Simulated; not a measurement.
# SnS2/HfS2: short-period superlattices, part 3 of 4

How do the layer thicknesses change the gap of SnS2/HfS2? The crystals are SnS2 1T layers and HfS2 1T layers, on a common net of side 3.655 Å (-0.7 % and +0.7 % against typed lattice constants near PBE's). Layer spacings come from each crystal relaxed along the normal on that net, and the joins take the mean spacing. The stacks are then relaxed. The first steps treat the bulk crystals alone.

PBE+D3(BJ) DFT, plane waves, PAW files (the session's first sound run).

So far, gap on path (eV): step 3 (band edges, strain -0.0068, crystal SnS2 1T layers) 1.26; step 5 (the bulk crystal and its band edges, strain 0.0069, crystal HfS2 1T layers) 0.919.

## Step 7: Band edges of the superlattice, atomic layers of each crystal 12×6

This step: PBE DFT, plane waves, PAW files.

The band edges of this cell are searched, off the mesh as well. The next step's energy window follows from its gap.

File input.yaml:

```yaml
crystal:
  lattice:
    - [3.655, 0.0, 0.0]
    - [-1.8275, 3.1653228508, 0.0]
    - [0.0, 0.0, 34.7798311682]
  atoms:
    - { symbol: S, position: [0.3333333333, 0.6666666667, 0.0] }
    - { symbol: Sn, position: [0.0, 0.0, 0.0426503107] }
    - { symbol: S, position: [0.6666666667, 0.3333333333, 0.0853006213] }
    - { symbol: S, position: [0.3333333333, 0.6666666667, 0.1676217601] }
    - { symbol: Sn, position: [0.0, 0.0, 0.2102720707] }
    - { symbol: S, position: [0.6666666667, 0.3333333333, 0.2529223814] }
    - { symbol: S, position: [0.3333333333, 0.6666666667, 0.3352435201] }
    - { symbol: Sn, position: [0.0, 0.0, 0.3778938308] }
    - { symbol: S, position: [0.6666666667, 0.3333333333, 0.4205441415] }
    - { symbol: S, position: [0.3333333333, 0.6666666667, 0.5028652802] }
    - { symbol: Sn, position: [0.0, 0.0, 0.5455155909] }
    - { symbol: S, position: [0.6666666667, 0.3333333333, 0.5881659015] }
    - { symbol: S, position: [0.3333333333, 0.6666666667, 0.6704881511] }
    - { symbol: Hf, position: [0.0, 0.0, 0.7117047108] }
    - { symbol: S, position: [0.6666666667, 0.3333333333, 0.7529212706] }
    - { symbol: S, position: [0.3333333333, 0.6666666667, 0.835244631] }
    - { symbol: Hf, position: [0.0, 0.0, 0.8764611907] }
    - { symbol: S, position: [0.6666666667, 0.3333333333, 0.9176777504] }
kpoints:
  mp_grid: { grid: [8, 8, 2] }
  band_path: { path: [VBM, CBM], npoints: 24 }
scf:
  occupations: { method: fixed }
  max_iter: 120
hamiltonian:
  xc: pbe
output:
  eigenvalues: true
  write_potential: true
  write_density: true
  volumetric_format: npy
  elf: true
```

Launch:

```
$ dft run input.yaml --threads 4 --pin off --max-ram 8192MiB --backend cpu --events-out ev --progress --plain --runs-dir out
```

Numbers of over 12 decimals in the logs are rounded to 6 here.

The program printed:

```text
[...]
Crystal: 18 atoms, lattice volume = 402.377 Å³
Basis set: ecut = 420 eV, 7725 PW (Γ)
Bands: 108, of which v1, the nominal top of the filled ones, is band 90 counted from 1 (89 counted from 0)
Symmetry: 12 space group operations
[...]
k-points: 20 of 128
[...]
SCF iter   1: F=—  HF=-66377.939510 eV  |F-HF|=—  |Δ(HF+E_count)|=         —  Δρ=1.25e-3  dr2=7.59e-3  ethr=1.77e-3  ⟨swp⟩=5.0  Hψ=7115  notcnv=0  defer=285
[...]
SCF iter   8: F=-66377.941723 eV  HF=-66377.941723 eV  |F-HF|=1.93e-8  |Δ(HF+E_count)|=   2.28e-7  Δρ=2.16e-6  dr2=4.64e-8  ethr=5.56e-11  ⟨swp⟩=12.2  Hψ=9408  notcnv=0
SCF 1 converged in 8 iterations: F = -66377.941723 eV  dr2 = 4.64e-8
[...]
SCF converged after 8 iterations
Free energy (F): -66377.941723 eV
[...]
Internal energy: -66377.941723 eV  (E = F + TS)
E sigma→0 (E₀):  -66377.941723 eV
Fermi energy:    7.646344 eV
[...]
--- Band table (eV; the first three rows and the last of 20) ---
  k-point 0: bands = [... 86 lower, 7.4189, 7.5069, 7.5069, 7.6349, 9.4141, 9.5562, 9.5562, 9.5858, ... 14 higher]
  k-point 1: bands = [... 86 lower, 7.4189, 7.5069, 7.5069, 7.5492, 9.4354, 9.5562, 9.5562, 9.5858, ... 14 higher]
  k-point 2: bands = [... 86 lower, 7.2516, 7.2886, 7.3023, 7.6463, 9.5359, 9.5786, 10.0481, 10.0718, ... 14 higher]
  k-point 19: bands = [... 86 lower, 6.7095, 6.7787, 6.9508, 7.0431, 9.4502, 9.6626, 9.9272, 10.0831, ... 14 higher]
```

Wall time 1.9 min (4 threads of Arm Neoverse V1, shared host); peak memory 1.8 GiB; 7.6 min of CPU time.

This step gave:

```yaml
free_energy: -66377.9417 eV
gap_on_the_k_mesh: 1.034 eV
gap_on_path: 1.015 eV, by band count; negative where bands overlap
edge_places_on_path: 0, 1.019 1/A along the path
```

Electronic bands along the path, in eV, zero at the Fermi level (highest filled level under fixed occupations); v1 is the highest filled band, c1 the lowest empty one:

```
point     v4     v3     v2     v1    c1    c2    c3    c4
  VBM  -0.40  -0.39  -0.36   0.02  2.03  2.06  2.12  2.14
  CBM  -0.82  -0.77  -0.64  -0.55  1.03  1.10  1.19  1.26
```

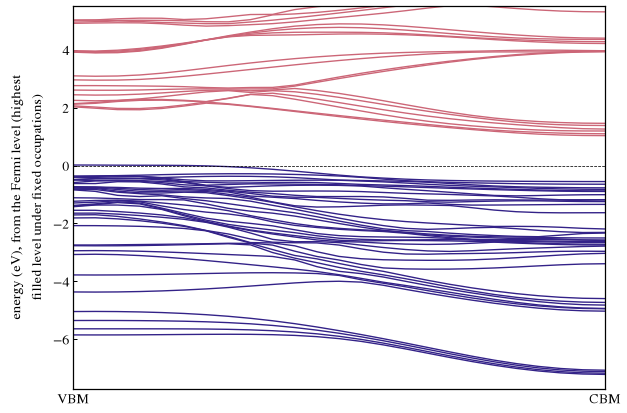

Electronic bands along the path; lines of filled and empty bands in two colours.

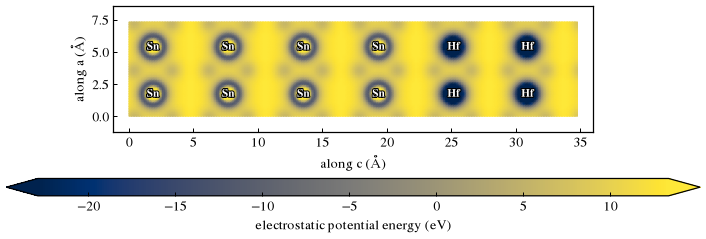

Electrostatic potential energy in the ca plane at fractional y = 0.000, with atoms of Sn and Hf within 0.2 Å of it. With pseudopotentials it is smooth inside the atoms' cores, unlike the true potential. The map starts off the cell's origin, so that atoms lie inside it.

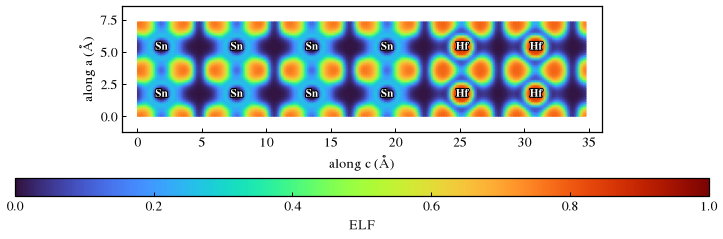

ELF in the ca plane at fractional y = 0.000, with atoms of Sn and Hf within 0.2 Å of it. It is the smooth field of the valence electrons, not physical close to the nuclei. The map starts off the cell's origin, so that atoms lie inside it.

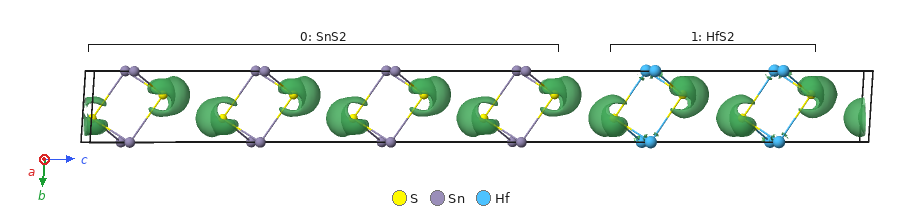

Surface of ELF = 0.85.

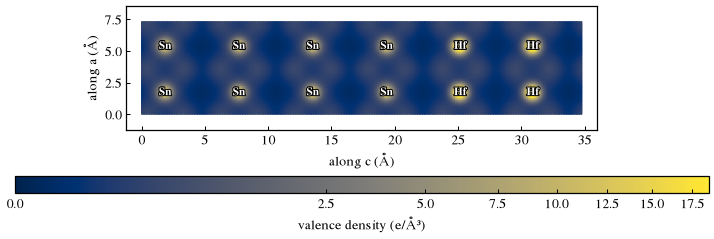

Valence density in the ca plane at fractional y = 0.000, with atoms of Sn and Hf within 0.2 Å of it. It is the smooth field of the valence electrons, not physical close to the nuclei. The map starts off the cell's origin, so that atoms lie inside it. The colour scale is stretched toward low values.

The searched edges give 1.01 eV, against 1.03 eV on the mesh.

## Step 8: Minibands and complex bands along the stacking, atomic layers of each crystal 12×6, gap between the searched band edges 1.01484 eV

This step: PBE DFT, plane waves, PAW files; complex bands by layer matching along the plane's normal.

The whole cell is now the period, so open channels are minibands and Im kz is the decay through the stack.

input.yaml, as its differences from that of step 7:

```diff
@@ -26,3 +26,2 @@
   mp_grid: { grid: [8, 8, 2] }
-  band_path: { path: [VBM, CBM], npoints: 24 }
 scf:
@@ -34,5 +33,6 @@
   eigenvalues: true
-  write_potential: true
-  write_density: true
-  volumetric_format: npy
-  elf: true
+  transmission:
+    leads: [[0, 0]]
+    kpoints: [[0.0, 0.0], [0.0, -0.5]]
+    e_range: [-1.5, 2.51]
+    de: 0.06
```

The program printed:

```text
[...]
Crystal: 18 atoms, lattice volume = 402.377 Å³
Basis set: ecut = 420 eV, 7725 PW (Γ)
Bands: 108, of which v1, the nominal top of the filled ones, is band 90 counted from 1 (89 counted from 0)
Symmetry: 12 space group operations
[...]
k-points: 20 of 128
[...]
SCF iter   1: F=—  HF=-66377.939510 eV  |F-HF|=—  |Δ(HF+E_count)|=         —  Δρ=1.25e-3  dr2=7.59e-3  ethr=1.77e-3  ⟨swp⟩=5.0  Hψ=7115  notcnv=0  defer=285
[...]
SCF iter   8: F=-66377.941723 eV  HF=-66377.941723 eV  |F-HF|=1.93e-8  |Δ(HF+E_count)|=   2.28e-7  Δρ=2.16e-6  dr2=4.64e-8  ethr=5.56e-11  ⟨swp⟩=12.2  Hψ=9408  notcnv=0
SCF 1 converged in 8 iterations: F = -66377.941723 eV  dr2 = 4.64e-8
[...]
transmission: 45 of 90 steps passed
transmission: 90 of 90 steps passed
SCF converged after 8 iterations
Free energy (F): -66377.941723 eV
[...]
Internal energy: -66377.941723 eV  (E = F + TS)
E sigma→0 (E₀):  -66377.941723 eV
Fermi energy:    7.646344 eV
[...]
--- Band table (eV; the first three rows and the last of 20) ---
  k-point 0: bands = [... 86 lower, 7.4189, 7.5069, 7.5069, 7.6349, 9.4141, 9.5562, 9.5562, 9.5858, ... 14 higher]
  k-point 1: bands = [... 86 lower, 7.4189, 7.5069, 7.5069, 7.5492, 9.4354, 9.5562, 9.5562, 9.5858, ... 14 higher]
  k-point 2: bands = [... 86 lower, 7.2516, 7.2886, 7.3023, 7.6463, 9.5359, 9.5786, 10.0481, 10.0718, ... 14 higher]
  k-point 19: bands = [... 86 lower, 6.7095, 6.7787, 6.9508, 7.0431, 9.4502, 9.6626, 9.9272, 10.0831, ... 14 higher]
--- Transmission ---
  basis      : 97 plane waves across, 45 finite elements along
  points     : 2, as listed
  energies   : 67 from -1.500000 to 2.460000 eV about the Fermi level, 0.060000 eV apart; the leads are filled to 0.516836 eV, and channels, transmission and decay are at 0.540000 eV
  crystal 0  : S12Hf2Sn4, at the sites [0, 0], period 34.7798 Å: whole cells are its period
    offset         : up to 0.0000 Å between an atom of the period and one for which it stands
    channels       : 0.000000e0 a spin
    conductance    : none, the energies end too early or step too widely for 300 K: set another output.transmission.e_range or a lower de, or, where they end at an eighth of basis.ecutwfc, a higher one
    slowest decay  : 0.1409 /Å at (0.0000, 0.0000)
```

It took 27 s on 4 threads; peak memory 1.6 GiB.

Numbers from this step:

```yaml
decay_constant_at_the_filling_level_zone_centre: 0.1409 Å⁻¹
decay_constant_at_the_filling_level_slowest_listed_point: 0.1409 Å⁻¹
```

Lower lead, k parallel (0, 0); values up to 0.5182 1/Å, a degenerate pair printed once or twice; energies at which all values exceed this have no row. The Im kz of the slowest decaying states by energy, zero at the highest filled level on the SCF mesh:

```
energy (eV)  decay 1 (Å⁻¹)  decay 2 (Å⁻¹)
     -1.200              -              -
     -1.020          0.361              -
     -0.780          0.268              -
     -0.600        0.00171         0.0890
     -0.420          0.221              -
     -0.180         0.0293          0.282
      0.000         0.0253          0.415
      0.180         0.0938          0.488
      0.420          0.130              -
      0.600          0.145              -
      0.780          0.155              -
      1.020          0.159              -
      1.200          0.155              -
      1.380          0.144              -
      1.620          0.110              -
      1.800         0.0364              -
      1.980         0.0710              -
      2.220         0.0598              -
      2.400         0.0476              -
```

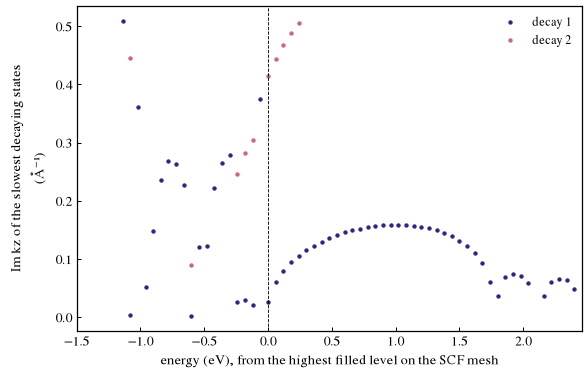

Im kz of the slowest decaying states against energy.

Lower lead, k parallel (0, -0.5); values up to 0.5182 1/Å, a degenerate pair printed once or twice; energies at which all values exceed this have no row. The Im kz of the slowest decaying states by energy, zero at the highest filled level on the SCF mesh:

```
energy (eV)  decay 1 (Å⁻¹)  decay 2 (Å⁻¹)  decay 3 (Å⁻¹)
     -1.380         0.0920          0.199          0.252
     -1.200          0.146          0.240              -
     -1.020          0.175          0.228              -
     -0.780         0.0571         0.0756          0.273
     -0.600          0.127          0.156          0.295
     -0.420          0.200          0.254          0.304
     -0.180          0.239          0.305          0.346
      0.000          0.263          0.294          0.389
      0.180          0.281          0.421              -
      0.420          0.274          0.453              -
      0.600          0.261          0.472              -
      0.780          0.221          0.256          0.486
      1.020         0.0608          0.242          0.502
      1.200         0.0501          0.174          0.510
      1.380         0.0285          0.195          0.517
      1.620          0.203          0.266              -
      1.800          0.251          0.292              -
      1.980          0.283          0.307              -
      2.220          0.314          0.317              -
      2.400          0.322          0.330              -
```

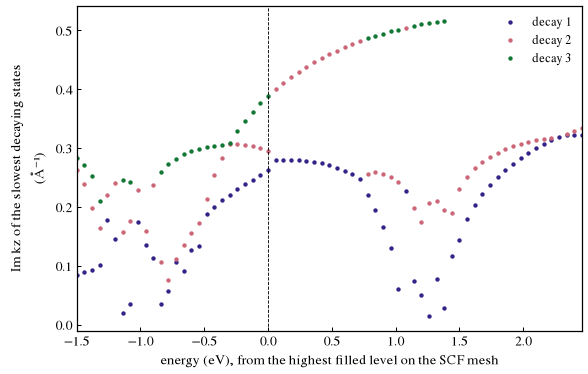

Im kz of the slowest decaying states against energy.

At the listed wavevectors the last open channel is at -0.06 eV and the next at +1.08 eV on the grid. At +0.54 eV, the grid energy nearest the filling level (the middle of the gap on the SCF mesh), the slowest state at the listed wavevectors decays with κ = 0.141 Å⁻¹, its amplitude falling by e over 7.1 Å.

## Step 9: Relaxation, stack SnS2 6 / HfS2 6, atomic layers of each crystal 6×6

This step: PBE+D3(BJ) DFT, plane waves, PAW files.

System of this step: SnS2 (6) / HfS2 (6). The cell holds 12 atoms: 8 S, 2 Sn and 2 Hf. Cell: a = 3.655 Å, b = 3.655 Å, c = 23.120 Å, α = 90.0°, β = 90.0°, γ = 120.0°. Regions: 0: SnS2, 6 atoms (4 S and 2 Sn); 1: HfS2, 6 atoms (4 S and 2 Hf). The structure's axis is c.

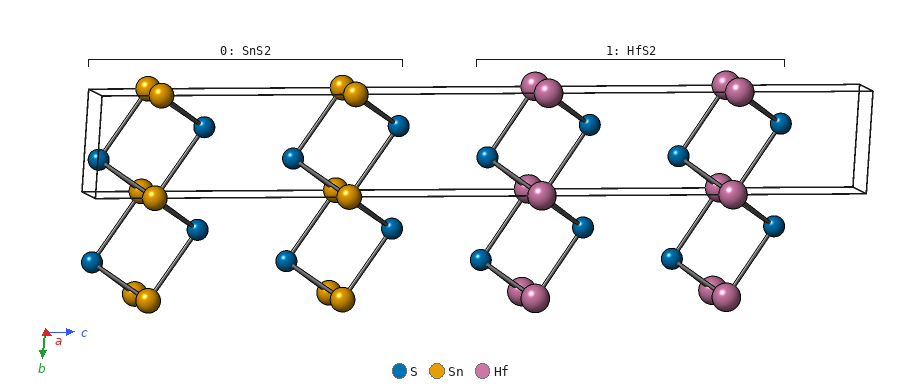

The cell of this step (sulfur blue, tin orange, hafnium pink). 1×2×1 cells are drawn. Some periodic images of atoms are drawn too.

The stack is relaxed at a fixed cell, since the spacings at the joins were only estimated. The total length stays as laid.

File input.yaml:

```yaml
crystal:
  lattice:
    - [3.655, 0.0, 0.0]
    - [-1.8275, 3.1653228508, 0.0]
    - [0.0, 0.0, 23.1201181372]
  atoms:
    - { symbol: S, position: [0.3333333333, 0.6666666667, 0.0] }
    - { symbol: Sn, position: [0.0, 0.0, 0.0641593004] }
    - { symbol: S, position: [0.6666666667, 0.3333333333, 0.1283186007] }
    - { symbol: S, position: [0.3333333333, 0.6666666667, 0.2521551352] }
    - { symbol: Sn, position: [0.0, 0.0, 0.3163144356] }
    - { symbol: S, position: [0.6666666667, 0.3333333333, 0.380473736] }
    - { symbol: S, position: [0.3333333333, 0.6666666667, 0.5043119415] }
    - { symbol: Hf, position: [0.0, 0.0, 0.5663144356] }
    - { symbol: S, position: [0.6666666667, 0.3333333333, 0.6283169297] }
    - { symbol: S, position: [0.3333333333, 0.6666666667, 0.7521568063] }
    - { symbol: Hf, position: [0.0, 0.0, 0.8141593004] }
    - { symbol: S, position: [0.6666666667, 0.3333333333, 0.8761617944] }
kpoints:
  mp_grid: { grid: [8, 8, 2] }
scf:
  occupations: { method: fixed }
  max_iter: 120
hamiltonian:
  xc: pbe
  dispersion: d3bj
output:
  eigenvalues: false
  forces: true
relax:
  f_tol: 0.02
  max_steps: 40
```

The program printed:

```text
[...]
Crystal: 12 atoms, lattice volume = 267.483 Å³
Basis set: ecut = 420 eV, 5141 PW (Γ), exchange–correlation on 50×50×320 points (8 copies of the dense FFT grid, shifted against one another)
Bands: 77, of which v1, the nominal top of the filled ones, is band 64 counted from 1 (63 counted from 0)
Symmetry: 12 space group operations
[...]
k-points: 20 of 128
[...]
SCF iter   1: F=—  HF=-50723.098057 eV  |F-HF|=—  |Δ(HF+E_count)|=         —  Δρ=1.34e-3  dr2=6.54e-3  ethr=1.77e-3  ⟨swp⟩=5.0  Hψ=4834  notcnv=0  defer=195
[...]
SCF iter   6: F=-50723.098463 eV  HF=-50723.098463 eV  |F-HF|=2.27e-7  |Δ(HF+E_count)|=   1.12e-6  Δρ=1.51e-5  dr2=1.14e-6  ethr=4.53e-9  ⟨swp⟩=2.2  Hψ=5554  notcnv=0
SCF 1 converged in 6 iterations: F = -50723.098463 eV  dr2 = 1.14e-6
[...]
relax step   1: F+E_penalty+E_count = -50723.09846297 eV  Δ(F+E_penalty+E_count) = +0.000e0 eV  max|allowed force component| = 1.276e-2 eV/Å  Δτ_max = 0.0000 Å  (6 SCF iters, dr2 threshold 1.00e-5 eV, accepted)
[...]
SCF iter   4: F=-50723.098464 eV  HF=-50723.098464 eV  |F-HF|=1.35e-9  |Δ(HF+E_count)|=   1.78e-7  Δρ=1.03e-6  dr2=5.12e-9  ethr=7.81e-11  ⟨swp⟩=4.0  Hψ=4969  notcnv=0
SCF 2 converged in 4 iterations: F = -50723.098464 eV  dr2 = 5.12e-9
relax step   2: F+E_penalty+E_count = -50723.09846373 eV  Δ(F+E_penalty+E_count) = -7.600e-7 eV  max|allowed force component| = 1.250e-2 eV/Å  Δτ_max = 0.0000 Å  (4 SCF iters, accepted)
SCF converged after 4 iterations
Free energy (F): -50723.098464 eV
[...]
Internal energy: -50723.098464 eV  (E = F + TS)
E sigma→0 (E₀):  -50723.098464 eV
Fermi energy:    8.073076 eV
[...]
--- Forces (eV/Å), atoms counted from 1 ---
  atom   1  S     -0.00000000     0.00000000     0.01066234
  atom   2  Sn     0.00000000     0.00000000    -0.00589605
  atom   3  S      0.00000000    -0.00000000     0.00085715
  atom   4  S      0.00000000     0.00000000    -0.00085715
  atom   5  Sn    -0.00000000    -0.00000000     0.00589605
  atom   6  S     -0.00000000    -0.00000000    -0.01066234
  atom   7  S      0.00000000    -0.00000000    -0.01249702
  atom   8  Hf     0.00000000     0.00000000     0.00941406
  atom   9  S     -0.00000000     0.00000000     0.00011282
  atom  10  S     -0.00000000    -0.00000000    -0.00011282
  atom  11  Hf     0.00000000    -0.00000000    -0.00941406
  atom  12  S      0.00000000     0.00000000     0.01249702
  max |Σ_I F_I| component: 1.85e-17 eV/Å
--- Relaxed structure (2 steps of the walk, 2 accepted, 0 SCFs on fresh bases) ---
  F+E_penalty+E_count = -50723.09846373 eV   max|allowed force component| = 1.250e-2 eV/Å
  atoms:
    - { symbol: S, position: [0.333333, 0.666667, -1.6666668623914003e-11] }
    - { symbol: Sn, position: [0.0, 0.0, 0.064159] }
    - { symbol: S, position: [0.666667, 0.333333, 0.128319] }
    - { symbol: S, position: [0.333333, 0.666667, 0.252155] }
    - { symbol: Sn, position: [0.0, 0.0, 0.316314] }
    - { symbol: S, position: [0.666667, 0.333333, 0.380474] }
    - { symbol: S, position: [0.333333, 0.666667, 0.504312] }
    - { symbol: Hf, position: [0.0, 0.0, 0.566314] }
    - { symbol: S, position: [0.666667, 0.333333, 0.628317] }
    - { symbol: S, position: [0.333333, 0.666667, 0.752157] }
    - { symbol: Hf, position: [0.0, 0.0, 0.814159] }
    - { symbol: S, position: [0.666667, 0.333333, 0.876162] }
[...]
```

It took 8.2 s on 4 threads; peak memory 0.95 GiB.

No atom moved by 0.005 Å in the relaxation.

This step gave:

| Quantity | Value |
| --- | --- |
| free energy | -50723.0985 eV |
| Fermi energy | 8.073 eV |

The largest force component on a free atom ends at 0.012 eV/Å.

## Step 10: Band edges of the superlattice, atomic layers of each crystal 6×6

This step: PBE DFT, plane waves, PAW files.

Another period, with its own band edges.

input.yaml, as its differences from that of step 9:

```diff
@@ -20,2 +20,3 @@
   mp_grid: { grid: [8, 8, 2] }
+  band_path: { path: [VBM, CBM], npoints: 24 }
 scf:
@@ -25,8 +26,6 @@
   xc: pbe
-  dispersion: d3bj
 output:
-  eigenvalues: false
-  forces: true
-relax:
-  f_tol: 0.02
-  max_steps: 40
+  eigenvalues: true
+  write_potential: true
+  write_density: true
+  volumetric_format: npy
```

The program printed:

```text
[...]
Crystal: 12 atoms, lattice volume = 267.483 Å³
Basis set: ecut = 420 eV, 5141 PW (Γ)
Bands: 77, of which v1, the nominal top of the filled ones, is band 64 counted from 1 (63 counted from 0)
Symmetry: 12 space group operations
[...]
k-points: 20 of 128
[...]
SCF iter   1: F=—  HF=-50719.121847 eV  |F-HF|=—  |Δ(HF+E_count)|=         —  Δρ=1.35e-3  dr2=6.60e-3  ethr=1.77e-3  ⟨swp⟩=5.0  Hψ=4951  notcnv=0  defer=186
[...]
SCF iter   7: F=-50719.121877 eV  HF=-50719.121877 eV  |F-HF|=1.13e-7  |Δ(HF+E_count)|=   3.30e-7  Δρ=5.03e-6  dr2=9.76e-8  ethr=7.81e-11  ⟨swp⟩=10.3  Hψ=7348  notcnv=0
SCF 1 converged in 7 iterations: F = -50719.121877 eV  dr2 = 9.76e-8
[...]
SCF converged after 7 iterations
Free energy (F): -50719.121877 eV
[...]
Internal energy: -50719.121877 eV  (E = F + TS)
E sigma→0 (E₀):  -50719.121877 eV
Fermi energy:    8.073088 eV
[...]
--- Band table (eV; the first three rows and the last of 20) ---
  k-point 0: bands = [... 60 lower, 7.8101, 7.8989, 7.8989, 8.0731, 9.9479, 9.9479, 9.9775, 9.9775, ... 9 higher]
  k-point 1: bands = [... 60 lower, 7.8110, 7.8262, 7.8984, 7.8984, 9.9479, 9.9479, 9.9775, 9.9775, ... 9 higher]
  k-point 2: bands = [... 60 lower, 7.5092, 7.5581, 7.6641, 8.0638, 9.9270, 9.9714, 10.4399, 10.4635, ... 9 higher]
  k-point 19: bands = [... 60 lower, 6.7262, 6.8085, 7.1962, 7.3044, 9.9708, 10.3868, 10.4737, 10.5025, ... 9 higher]
```

Run time: 40 s. Hardware: 4 threads; peak memory 0.89 GiB.

Numbers from this step:

```yaml
free_energy: -50719.1219 eV
gap_on_the_k_mesh: 0.9959 eV
gap_on_path: 0.9799 eV, by band count; negative where bands overlap
edge_places_on_path: 0, 1.006 1/A along the path
```

The electronic bands at the labelled points (eV, zero at the Fermi level (highest filled level under fixed occupations); v1 is the highest filled band, c1 the lowest empty one):

```
point     v4     v3     v2     v1    c1    c2    c3    c4
  VBM  -0.50  -0.44  -0.37   0.02  1.96  2.00  2.05  2.07
  CBM  -0.98  -0.91  -0.84  -0.64  1.00  1.08  1.28  1.40
```

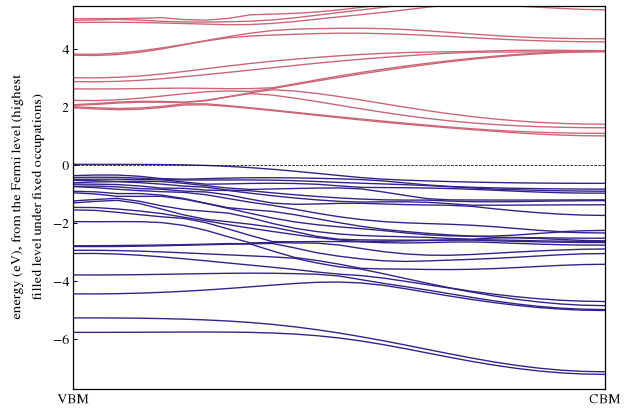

Electronic bands along the path; lines of filled and empty bands in two colours.

The searched edges give 0.980 eV, against 0.996 eV on the mesh.

(Part 3 of 4 ends here.)

[Logs are printed without paths, hosts, clocks, repeated set-up lines and the standing remarks that a program may print on its own settings, such as how far it seeks lower states.]

[Hosts, paths, dates, database ids (printed as entryN), source tags and the programs' standing remarks are cut or masked in the printed files.]
